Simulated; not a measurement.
# Single-point calculation, with input and output: GaHClO (charge −1)

The run: single-point calculation of GaHClO, charge −1. Method and program: r2SCAN/def2-TZVPP, RKS.

The geometry was optimised with PBE0/def2-SVP.

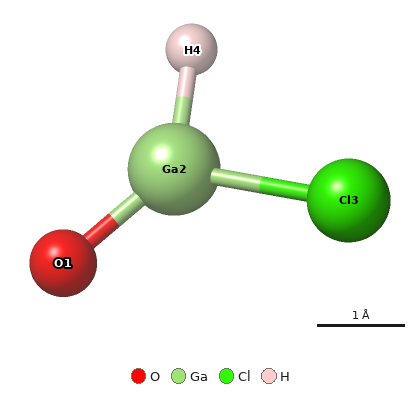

The structure as given in the input (ball-and-stick view, seen at a tilt; atoms are numbered from 1 in the order of the input). Sticks mark near contacts.

Key numbers:

| quantity | value |
| --- | --- |
| outcome | converged |
| total energy | −2460.953868 hartree |
| basis functions | 135 |
| SCF solution under orbital rotations | stable |
| hardware | 1 thread of Arm Neoverse V1, 24 GiB of memory available, shared host |
| wall time | 5.4 s |
| peak memory | 0.16 GiB |

Input:
```yaml
crystal:
  periodic: [false, false, false]
  atoms:
    - {symbol: O, position_ang: [-1.827887, -0.073071, -0.240826]}
    - {symbol: Ga, position_ang: [-0.160894, 0.150765, -0.090750]}
    - {symbol: Cl, position_ang: [1.210468, -1.492768, 0.707387]}
    - {symbol: H, position_ang: [0.833813, 1.354874, -0.396112]}
basis:
  gaussian:
    orbitals: def2-TZVPP
total_charge: -1
hamiltonian:
  xc: r2scan
```

Launch command:
```bash
dft run job.yaml --threads 1 --pin off --max-ram 3480MiB --events-out events.jsonl --progress --plain --runs-dir runs
```

The program's output:
```
Functional definition: r2SCAN
  name "r2SCAN"
  parameter k0 = 0.174
  parameter k1 = 0.065
  parameter a1 = 4.9479
  exchange = r2scan_x(k0 = k0, k1 = k1, a1 = a1)
  correlation = r2scan_c
872 factors; their error is unknown
mean field evaluation 1: about -66962.3949 eV, gradient 4.6e1 eV
mean field evaluation 2: about -66877.3020 eV, gradient 1.8e2 eV
mean field evaluation 4: about -66965.8206 eV, gradient 1.1e1 eV
mean field evaluation 8: about -66965.9913 eV, gradient 1.2e-1 eV
mean field evaluation 16: about -66965.9662 eV, gradient 3.4e-4 eV
mean field -66965.96621344 eV, -2460.9538671817 hartree, gradient 5.1e-5 eV, S^2 0.000000; 0 other end points of the search recorded, 0 dependent functions left out
reference -66965.96622339 eV, -2460.9538675472 hartree; 29, 29 occupied and 106, 106 virtual orbitals, 872 factors
Total energy: -66965.96622339 eV, -2460.9538675472 hartree
```
